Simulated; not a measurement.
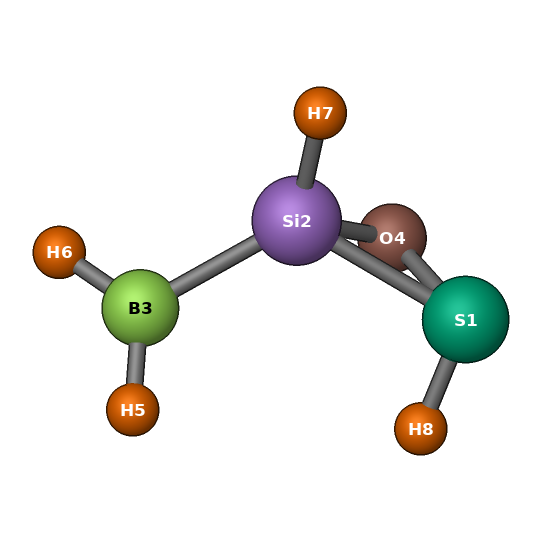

The questions are on Mulliken charges. The species has charge +1 and is a spin singlet. Computed geometry: PBE0-D4/def2-TZVP optimisation. No frequency run is at hand to confirm it as a minimum. Level of theory: RKS PBE0-D4/def2-TZVP.

**Which atom carries the highest charge (most positive or least negative)?**

Si2 (0.46 e).

**And the lowest?**

O4 (−0.25 e).

Give the Mulliken charges atom by atom.

```
atom  value (e)
  S1       0.26
 Si2       0.46
  B3      −0.04
  O4      −0.25
  H5       0.11
  H6       0.12
  H7       0.10
  H8       0.23
```

Mulliken values depend strongly on the basis set and can even reverse the polarity of a bond.

Timing: the PBE0-D4/def2-TZVP run behind this (8 atoms in its input) took 50 s on 2 threads of Arm Neoverse V2. The host was shared, and the program was a development build.
